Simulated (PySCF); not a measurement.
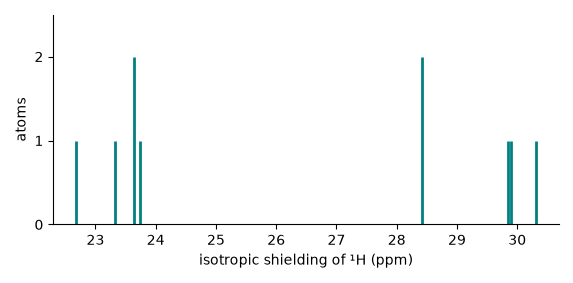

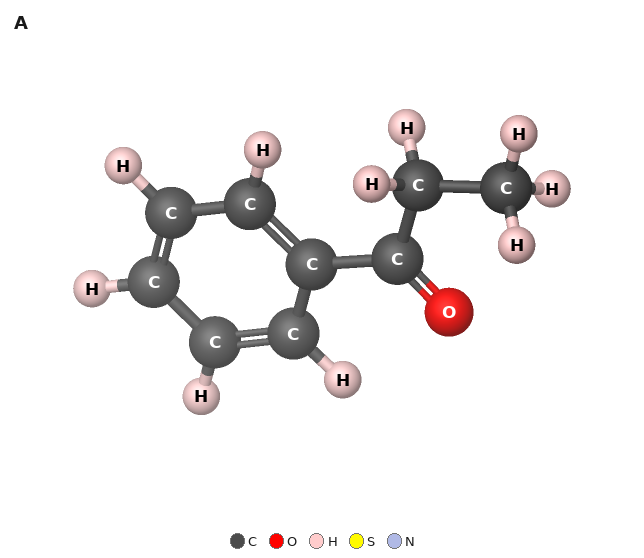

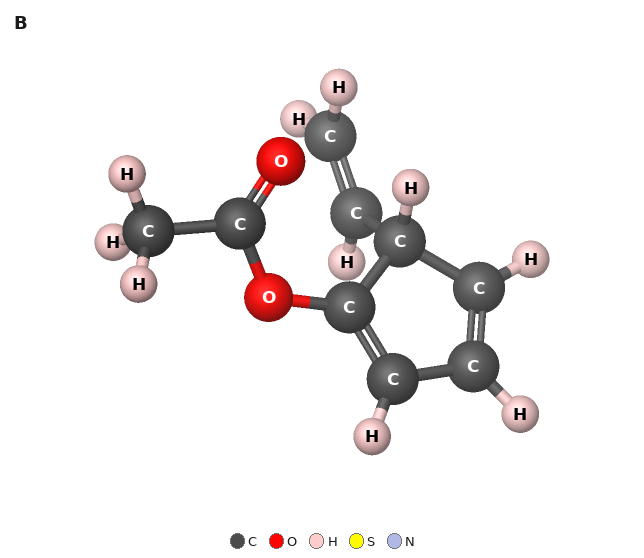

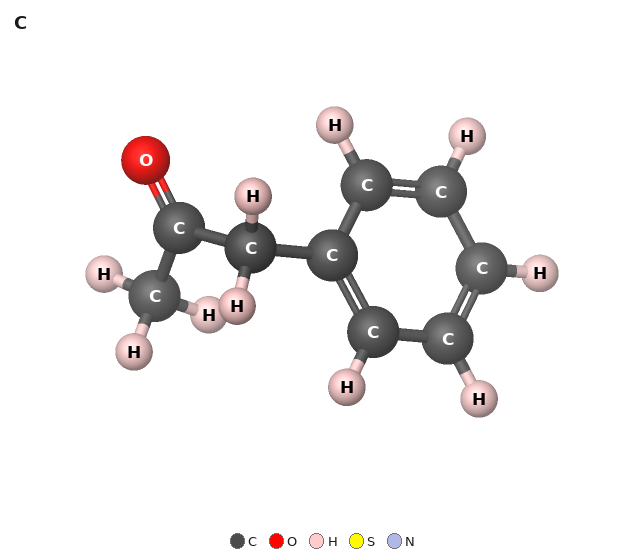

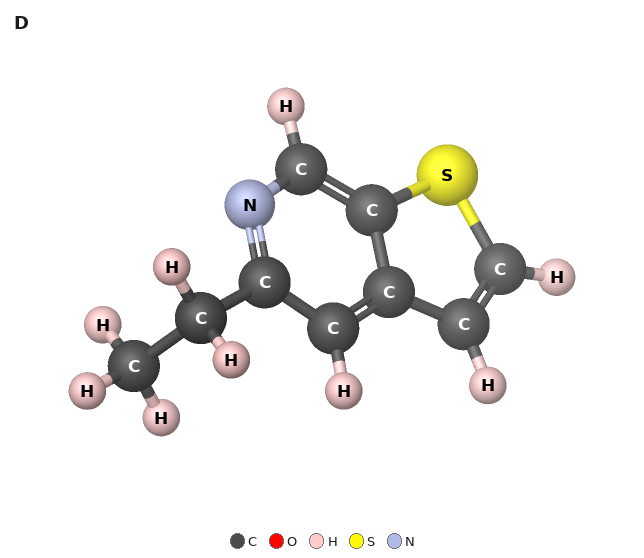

The sticks are computed shieldings of one of the molecules, for one fixed geometry (PBE0-D3(BJ)/def2-SVP) without averaging over rotations. Low shielding means a high chemical shift. Method: GIAO PBE0/pcSseg-1 NMR shielding, non-relativistic, gas phase (PySCF 2.14.0).

> Match the spectrum to a structure.

A, `CCC(=O)c1ccccc1`. Its 10 H atoms give lines at 22.68, 23.32, 23.64 (2 atoms), 23.74, 28.41 (2 atoms), 29.84, 29.89, 30.30 ppm.

Cost: 4 timed runs behind this (PBE0/pcSseg-1 NMR shielding; inputs of 20 to 21 atoms) took 39 to 85 s of wall time each, on one thread (processor not recorded).
